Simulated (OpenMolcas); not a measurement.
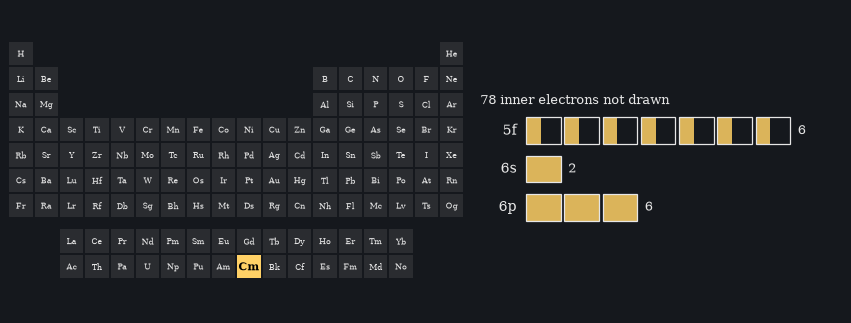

**Figure 1.** Left, the place of curium in the periodic table; right, the outer shells of the leading configuration of the lowest level: a box for each of the 2l + 1 orbitals, shaded by the share of the shell that is filled, with the electron count at the right.

Multiconfigurational calculation: Cm⁴⁺ complex (part 1 of 2)

- system: Cm⁴⁺ with 2 ligands (I; linear, 2.72 Å), with no charges around it.
- method: state-averaged CASSCF, active space 6 electrons in the shell 5f, basis ANO-RCC-VDZP on the metal and ANO-RCC-VDZP on the ligands, DKH2 scalar Hamiltonian, spin-orbit coupling by RASSI with atomic mean-field integrals (OpenMolcas)

### Input file
```
&GATEWAY
Coord
3

Cm 0.0 0.0 0.0
I 0.000000 0.000000 2.720000
I 0.000000 0.000000 -2.720000
Basis=Cm.ANO-RCC-VDZP,I.ANO-RCC-VDZP
Group=XYZ
NoMove
AngMom=0.0 0.0 0.0
AMFI
RICD
&SEWARD
&RASSCF
FileOrb=start.orb
Symmetry=1
Spin=7
nActEl=6 0 0
Inactive=48 49
Ras2=0 7
CIRoot=7 7 1
SDav=7
CIMx=300
Iter=150 100
PrWF=0.3
OrbListing=Nothing
MaxOrb=0
LevShft=1.0
>>> COPY $Project.JobIph JOB001
&RASSCF
FileOrb=start.orb
Symmetry=1
Spin=5
nActEl=6 0 0
Inactive=48 49
Ras2=0 7
CIRoot=140 140 1
SDav=140
CIMx=300
Iter=150 100
PrWF=0.3
OrbListing=Nothing
MaxOrb=0
CIOnly
LevShft=1.0
>>> COPY $Project.JobIph JOB002
&RASSCF
FileOrb=start.orb
Symmetry=1
Spin=3
nActEl=6 0 0
Inactive=48 49
Ras2=0 7
CIRoot=162 162 1
SDav=588
CIMx=300
Iter=150 100
PrWF=0.3
OrbListing=Nothing
MaxOrb=0
CIOnly
LevShft=1.0
>>> COPY $Project.JobIph JOB003
&RASSCF
FileOrb=start.orb
Symmetry=1
Spin=1
nActEl=6 0 0
Inactive=48 49
Ras2=0 7
CIRoot=162 162 1
SDav=490
CIMx=300
Iter=150 100
PrWF=0.3
OrbListing=Nothing
MaxOrb=0
CIOnly
LevShft=1.0
>>> COPY $Project.JobIph JOB004
&RASSI
NrOfJobIphs=4 7 85 75 2
1 2 3 4 5 6 7
1 2 3 4 5 6 7 8 9 10 11 12 13 14 15 16 17 18 19 20 21 22 23 24 25 26 27
28 29 30 31 32 33 34 35 36 37 38 39 40 41 42 43 44 45 46 47 48 49 50 51
52 53 54 55 56 57 58 59 60 61 62 63 64 65 66 67 68 69 70 71 72 73 74 75
76 77 78 79 80 81 82 83 84 85
1 2 3 4 5 6 7 8 9 10 11 12 13 14 15 16 17 18 19 20 21 22 23 24 25 26 27
28 29 30 31 32 33 34 35 36 37 38 39 40 41 42 43 44 45 46 47 48 49 50 51
52 53 54 55 56 57 58 59 60 61 62 63 64 65 66 67 68 69 70 71 72 73 74 75
1 2
IphNames
JOB001
JOB002
JOB003
JOB004
EJob
SpinOrbit
DIPRint=1.0
SOCoupling=1000.0
Subsets=2
Property=9
'ANGMOM' 1 'ANGMOM' 2 'ANGMOM' 3 'MLTPL  1' 1 'MLTPL  1' 2 'MLTPL  1' 3
'AMFI' 1 'AMFI' 2 'AMFI' 3
SOProperty=3
'ANGMOM' 1 'ANGMOM' 2 'ANGMOM' 3
```

The file start.orb holds starting orbitals from an earlier step. A driver script formed the levels outside the program, from RASSI's spin-orbit matrix and the active-space energies, averaged over the components of each term or state.

Hardware: 1 thread of Arm Neoverse V1, 24 GiB of memory available, shared host.

Launched with:
```bash
OMP_NUM_THREADS=1 MOLCAS_MEM=2457 MOLCAS_PROJECT=a pymolcas a.inp > a.log  # once for each step of the input, in one work folder
```

### The program's output (extracts)
```
--- SEWARD ---
Basis set label: CM.ANO-RCC...8S7P5D3F1G.

      Electronic valence basis set:
      ------------------
      Associated Effective Charge  96.000000 au
      Associated Actual Charge     96.000000 au
      Nuclear Model: Point charge

      Shell  nPrim  nBasis  Cartesian Spherical Contaminant
         s      26       8        X
         p      23       7        X
         d      17       5                 X
         f      13       3                 X
         g       5       1                 X
                  Relativistic Douglas-Kroll-Hess integrals:
                    - DKH order of Hamiltonian: 2
                    - DKH order of Properties : 0
                  Atomic mean-field integrals
--- RASSCF ---
Wave function specifications:
      -----------------------------

      Number of closed shell electrons         194
      Number of electrons in active shells       6
      Max number of holes in RAS1 space          0
      Max nr of electrons in RAS3 space          0
      Number of inactive orbitals               97
      Number of active orbitals                  7
      Number of secondary orbitals              66
      Spin quantum number                      3.0
      State symmetry                             1
Orbital specifications:
      -----------------------

      Symmetry species                           1   2
                                                ag  au
      Frozen orbitals                            0   0
      Inactive orbitals                         48  49
      Active orbitals                            0   7
      RAS1 orbitals                              0   0
      RAS2 orbitals                              0   7
      RAS3 orbitals                              0   0
      Secondary orbitals                        37  29
      Deleted orbitals                           0   0
      Number of basis functions                 85  85
      Number of CSFs                             7
      Number of root(s) required                 7
      Iter CI   SX   CI       RASSCF       Energy    max ROT     max BLB   max BLB  Level Ln srch  Step   QN
          iter iter root      energy       change     param      element    value   shift minimum  type update
 Nr of preliminary CI iterations:   1
      Total energies have been shifted. Add               -45000.00 au
        1   1    9    0  -411.29639914    0.00E+00  -6.97E-02   21  63 1  3.41E-01*  1.73   0.00    SX    NO
        2   1    9    0  -411.75226255   -4.56E-01*  6.44E-02   38  63 1  2.58E-01*  1.41   0.00    SX    NO
        3   1    8    0  -411.93723569   -1.85E-01* -5.98E-02   30  61 1 -1.86E-01*  1.29   0.00    SX    NO
        4   1    9    0  -412.04099129   -1.04E-01* -5.06E-02   30  61 1 -1.53E-01*  1.20   0.00    SX    NO
        5   1    9    0  -412.09889803   -5.79E-02*  5.67E-02   30  61 1 -1.17E-01*  1.13   2.50    LS   YES
        6   1    9    0  -412.13767270   -3.88E-02* -4.85E-02   30  61 1 -6.33E-02*  1.05   1.65    QN   YES
        7   1    9    0  -412.15346086   -1.58E-02* -2.41E-02   38  63 1 -3.73E-02*  1.00   1.35    QN   YES
        8   1    9    0  -412.15886777   -5.41E-03* -1.99E-02   38  63 1 -3.71E-02*  0.99   1.77    QN   YES
        9   1    8    0  -412.16196725   -3.10E-03*  1.50E-02   38  63 1 -2.31E-02*  0.99   1.45    QN   YES
       10   1    8    0  -412.16288678   -9.20E-04* -1.08E-02   38  63 1 -1.13E-02*  0.99   1.54    QN   YES
        ...
       22   1    6    0  -412.16344636   -1.19E-07* -1.31E-04   39  66 2 -1.16E-04*  0.99   1.48    QN   YES
       23   1    5    0  -412.16344640   -4.11E-08* -3.75E-05   39  66 2 -5.33E-05   0.99   1.46    QN   YES
       24   1    5    0  -412.16344641   -1.16E-08* -1.48E-05   26  60 1  2.43E-05   0.99   1.34    QN   YES
       25   1    4    0  -412.16344641   -2.71E-09   6.33E-06   26  60 1  1.25E-05   0.99   1.26    QN   YES
      Convergence after 25 iterations
       26   1    4    0  -412.16344641   -5.09E-10   6.33E-06   38  63 1  6.24E-06   0.99   1.26    QN   YES
      Natural orbitals and occupation numbers for root  1
      sym 2:   1.000000   1.000000   1.000000   0.000000   1.000000   1.000000   1.000000
      Natural orbitals and occupation numbers for root  2
      sym 2:   1.000000   1.000000  -0.000000   1.000000   1.000000   1.000000   1.000000
      Natural orbitals and occupation numbers for root  3
      sym 2:   1.000000   1.000000   1.000000   1.000000   0.000000   1.000000   1.000000
::    RASSCF root number  1 Total energy: -45412.19142758
::    RASSCF root number  2 Total energy: -45412.17239479
::    RASSCF root number  3 Total energy: -45412.17239479
::    RASSCF root number  4 Total energy: -45412.15614289
::    RASSCF root number  5 Total energy: -45412.15614289
::    RASSCF root number  6 Total energy: -45412.14781097
::    RASSCF root number  7 Total energy: -45412.14781097
--- RASSCF ---
Wave function specifications:
      -----------------------------

      Number of closed shell electrons         194
      Number of electrons in active shells       6
      Max number of holes in RAS1 space          0
      Max nr of electrons in RAS3 space          0
      Number of inactive orbitals               97
      Number of active orbitals                  7
      Number of secondary orbitals              66
      Spin quantum number                      2.0
      State symmetry                             1
Orbital specifications:
      -----------------------

      Symmetry species                           1   2
                                                ag  au
      Frozen orbitals                            0   0
      Inactive orbitals                         48  49
      Active orbitals                            0   7
      RAS1 orbitals                              0   0
      RAS2 orbitals                              0   7
      RAS3 orbitals                              0   0
      Secondary orbitals                        37  29
      Deleted orbitals                           0   0
      Number of basis functions                 85  85
      Number of CSFs                           140
      Number of root(s) required               140
      Iter CI   SX   CI       RASSCF       Energy    max ROT     max BLB   max BLB  Level Ln srch  Step   QN
          iter iter root      energy       change     param      element    value   shift minimum  type update
 Nr of preliminary CI iterations:   1
        1   1    0    0-45411.99784513    0.00E+00   0.00E+00   56  63 2 -1.30E-02*  0.00   0.00    SX    NO
      Natural orbitals and occupation numbers for root  1
      sym 2:   0.987154   0.945974   1.005625   0.506450   0.805600   0.874598   0.874599
      Natural orbitals and occupation numbers for root  2
      sym 2:   1.005625   0.945974   0.805600   0.506450   0.987154   0.874599   0.874598
      Natural orbitals and occupation numbers for root  3
      sym 2:   0.996684   0.932672   0.992704   0.155879   0.992704   0.932672   0.996684
::    RASSCF root number  1 Total energy: -45412.08717813
::    RASSCF root number  2 Total energy: -45412.08717813
::    RASSCF root number  3 Total energy: -45412.08495467
::    RASSCF root number  4 Total energy: -45412.08144904
::    RASSCF root number  5 Total energy: -45412.08144904
::    RASSCF root number  6 Total energy: -45412.08072955
::    RASSCF root number  7 Total energy: -45412.08072955
::    RASSCF root number  8 Total energy: -45412.07819070
::    RASSCF root number  9 Total energy: -45412.07819070
::    RASSCF root number 10 Total energy: -45412.07762040
::    RASSCF root number 11 Total energy: -45412.07762040
::    RASSCF root number 12 Total energy: -45412.07683163
::    RASSCF root number 13 Total energy: -45412.07683163
::    RASSCF root number 14 Total energy: -45412.07503624
::    RASSCF root number 15 Total energy: -45412.07503624
::    RASSCF root number 16 Total energy: -45412.07418841
::    RASSCF root number 17 Total energy: -45412.07418841
::    RASSCF root number 18 Total energy: -45412.07144906
::    RASSCF root number 19 Total energy: -45412.07144906
::    RASSCF root number 20 Total energy: -45412.06983747
::    RASSCF root number 21 Total energy: -45412.06690356
::    RASSCF root number 22 Total energy: -45412.06690356
::    RASSCF root number 23 Total energy: -45412.06604961
::    RASSCF root number 24 Total energy: -45412.06467729
::    RASSCF root number 25 Total energy: -45412.06467729
::    RASSCF root number 26 Total energy: -45412.06335315
::    RASSCF root number 27 Total energy: -45412.06335315
::    RASSCF root number 28 Total energy: -45412.06223604
::    RASSCF root number 29 Total energy: -45412.06223604
::    RASSCF root number 30 Total energy: -45412.06213765
--- RASSCF ---
Wave function specifications:
      -----------------------------

      Number of closed shell electrons         194
      Number of electrons in active shells       6
      Max number of holes in RAS1 space          0
      Max nr of electrons in RAS3 space          0
      Number of inactive orbitals               97
      Number of active orbitals                  7
      Number of secondary orbitals              66
      Spin quantum number                      1.0
      State symmetry                             1
Orbital specifications:
      -----------------------

      Symmetry species                           1   2
                                                ag  au
      Frozen orbitals                            0   0
      Inactive orbitals                         48  49
      Active orbitals                            0   7
      RAS1 orbitals                              0   0
      RAS2 orbitals                              0   7
      RAS3 orbitals                              0   0
      Secondary orbitals                        37  29
      Deleted orbitals                           0   0
      Number of basis functions                 85  85
      Number of CSFs                           588
      Number of root(s) required               162
      Iter CI   SX   CI       RASSCF       Energy    max ROT     max BLB   max BLB  Level Ln srch  Step   QN
          iter iter root      energy       change     param      element    value   shift minimum  type update
 Nr of preliminary CI iterations:   1
        1   1    0    0-45411.99403304    0.00E+00   0.00E+00   38  54 1 -2.01E-02*  0.00   0.00    SX    NO
      Natural orbitals and occupation numbers for root  1
      sym 2:   1.000000   0.947597   1.000000   0.104806   1.000000   0.947597   1.000000
      Natural orbitals and occupation numbers for root  2
      sym 2:   1.000000   0.947597   1.000000   0.104806   1.000000   0.947597   1.000000
      Natural orbitals and occupation numbers for root  3
      sym 2:   0.982562   0.938934   1.004019   0.148970   1.004019   0.938934   0.982562
::    RASSCF root number  1 Total energy: -45412.02505247
::    RASSCF root number  2 Total energy: -45412.02505247
::    RASSCF root number  3 Total energy: -45412.02102046
::    RASSCF root number  4 Total energy: -45412.02102046
::    RASSCF root number  5 Total energy: -45412.02046308
::    RASSCF root number  6 Total energy: -45412.02046308
::    RASSCF root number  7 Total energy: -45412.01737224
::    RASSCF root number  8 Total energy: -45412.01737224
::    RASSCF root number  9 Total energy: -45412.01433786
::    RASSCF root number 10 Total energy: -45412.01433786
::    RASSCF root number 11 Total energy: -45412.01411390
::    RASSCF root number 12 Total energy: -45412.01411390
::    RASSCF root number 13 Total energy: -45412.01396733
::    RASSCF root number 14 Total energy: -45412.01123221
::    RASSCF root number 15 Total energy: -45412.01123221
::    RASSCF root number 16 Total energy: -45412.01100574
::    RASSCF root number 17 Total energy: -45412.01100574
::    RASSCF root number 18 Total energy: -45412.01082549
::    RASSCF root number 19 Total energy: -45412.01082549
::    RASSCF root number 20 Total energy: -45412.01021308
::    RASSCF root number 21 Total energy: -45412.01021308
::    RASSCF root number 22 Total energy: -45412.01015937
::    RASSCF root number 23 Total energy: -45412.01015937
::    RASSCF root number 24 Total energy: -45412.00979985
::    RASSCF root number 25 Total energy: -45412.00979985
::    RASSCF root number 26 Total energy: -45412.00911918
::    RASSCF root number 27 Total energy: -45412.00791107
::    RASSCF root number 28 Total energy: -45412.00791107
::    RASSCF root number 29 Total energy: -45412.00784212
::    RASSCF root number 30 Total energy: -45412.00784212
--- RASSCF ---
Wave function specifications:
      -----------------------------

      Number of closed shell electrons         194
      Number of electrons in active shells       6
      Max number of holes in RAS1 space          0
      Max nr of electrons in RAS3 space          0
      Number of inactive orbitals               97
      Number of active orbitals                  7
      Number of secondary orbitals              66
      Spin quantum number                      0.0
      State symmetry                             1
Orbital specifications:
      -----------------------

      Symmetry species                           1   2
                                                ag  au
      Frozen orbitals                            0   0
      Inactive orbitals                         48  49
      Active orbitals                            0   7
      RAS1 orbitals                              0   0
      RAS2 orbitals                              0   7
      RAS3 orbitals                              0   0
      Secondary orbitals                        37  29
      Deleted orbitals                           0   0
      Number of basis functions                 85  85
      Number of CSFs                           490
      Number of root(s) required               162
      Iter CI   SX   CI       RASSCF       Energy    max ROT     max BLB   max BLB  Level Ln srch  Step   QN
          iter iter root      energy       change     param      element    value   shift minimum  type update
 Nr of preliminary CI iterations:   1
        1   1    0    0-45411.95362074    0.00E+00   0.00E+00   51  58 2 -2.17E-02*  0.00   0.00    SX    NO
      Natural orbitals and occupation numbers for root  1
      sym 2:   1.000000   1.000000   1.000000   0.000000   1.000000   1.000000   1.000000
      Natural orbitals and occupation numbers for root  2
      sym 2:   1.000000   1.000000   1.000000   0.000000   1.000000   1.000000   1.000000
      Natural orbitals and occupation numbers for root  3
      sym 2:   1.000000   1.000000   0.500000   1.000000   0.500000   1.000000   1.000000
::    RASSCF root number  1 Total energy: -45412.00047483
::    RASSCF root number  2 Total energy: -45412.00047483
::    RASSCF root number  3 Total energy: -45411.98625200
::    RASSCF root number  4 Total energy: -45411.98625200
::    RASSCF root number  5 Total energy: -45411.98174373
::    RASSCF root number  6 Total energy: -45411.98174373
::    RASSCF root number  7 Total energy: -45411.98130144
::    RASSCF root number  8 Total energy: -45411.98130144
::    RASSCF root number  9 Total energy: -45411.98102442
::    RASSCF root number 10 Total energy: -45411.98102442
::    RASSCF root number 11 Total energy: -45411.98090940
::    RASSCF root number 12 Total energy: -45411.98090940
::    RASSCF root number 13 Total energy: -45411.98052355
::    RASSCF root number 14 Total energy: -45411.98052355
::    RASSCF root number 15 Total energy: -45411.98051651
::    RASSCF root number 16 Total energy: -45411.98034518
::    RASSCF root number 17 Total energy: -45411.98034518
::    RASSCF root number 18 Total energy: -45411.97908657
::    RASSCF root number 19 Total energy: -45411.97908657
::    RASSCF root number 20 Total energy: -45411.97679727
::    RASSCF root number 21 Total energy: -45411.97679727
::    RASSCF root number 22 Total energy: -45411.97663973
::    RASSCF root number 23 Total energy: -45411.97663973
::    RASSCF root number 24 Total energy: -45411.97651193
::    RASSCF root number 25 Total energy: -45411.97651193
::    RASSCF root number 26 Total energy: -45411.97579072
::    RASSCF root number 27 Total energy: -45411.97579072
::    RASSCF root number 28 Total energy: -45411.97538242
::    RASSCF root number 29 Total energy: -45411.97538242
::    RASSCF root number 30 Total energy: -45411.97522963
```

(Continued in part 2.) Outcome of the run: converged.

The OpenMolcas run behind this (3 atoms in its input) needed 2.9 min of wall time on one thread of Arm Neoverse V1. The machine was shared with other jobs, which can slow a run.
